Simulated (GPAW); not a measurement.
# Li chain with a Pt atom on top of one atom: one junction, four ways to compute it

The conductance of a Li chain with a Pt atom on top of one atom at zero bias, for electrons of each energy, on one geometry (GPAW), by PBE and DZP basis; PBE and SZP basis; PBE and SZ basis; LDA and DZP basis. SZ, SZP and DZP are atomic-orbital bases of growing size. The atoms stand where they were built, without relaxation. Spin–orbit coupling is left out. Both spins are treated alike.

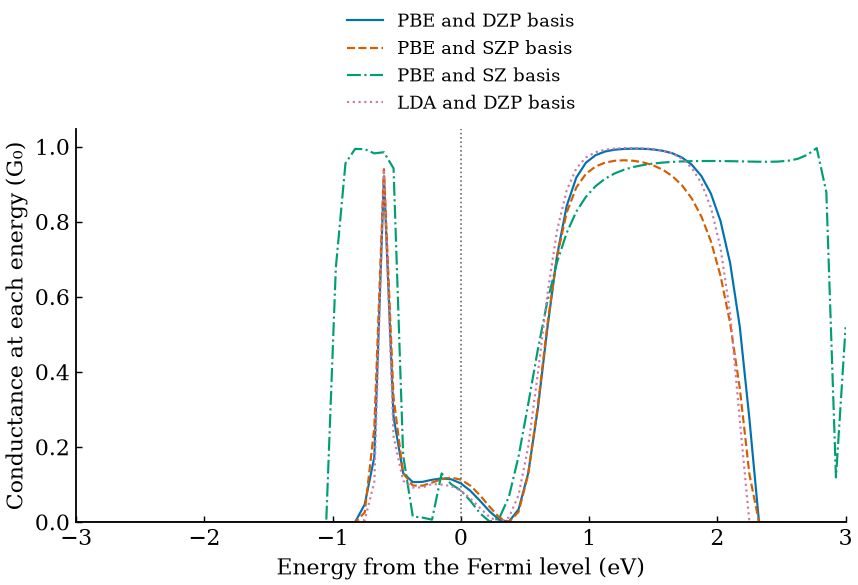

| run | conductance at the Fermi level (G₀ = 2e²/h) |
| --- | --- |
| PBE and DZP basis | 0.103 |
| PBE and SZP basis | 0.113 |
| PBE and SZ basis | 0.0847 |
| LDA and DZP basis | 0.0837 |

At the Fermi level the largest conductance, 0.113 G₀ (PBE and SZP basis), is 1.4 times the smallest, 0.0837 G₀ (LDA and DZP basis). The largest difference from the first one anywhere in the window is 1.00 G₀. Peaks and dips narrower than the step between energies can be missed or misdrawn.

Wall times in the study that this comes from, which may hold more runs than are used here (GPAW, transmission, Li11Pt, 12 atoms, k-mesh 1×1×3, transverse mesh 1×1), all on 1 thread of Arm Neoverse N1, shared host:

| level | basis | wall time |
| --- | --- | --- |
| PBE, LCAO | dzp | 99 s |
| PBE, LCAO | szp(dzp) | 97 s |
| PBE, LCAO | sz(dzp) | 67 s |
| LDA, LCAO | dzp | 78 s |
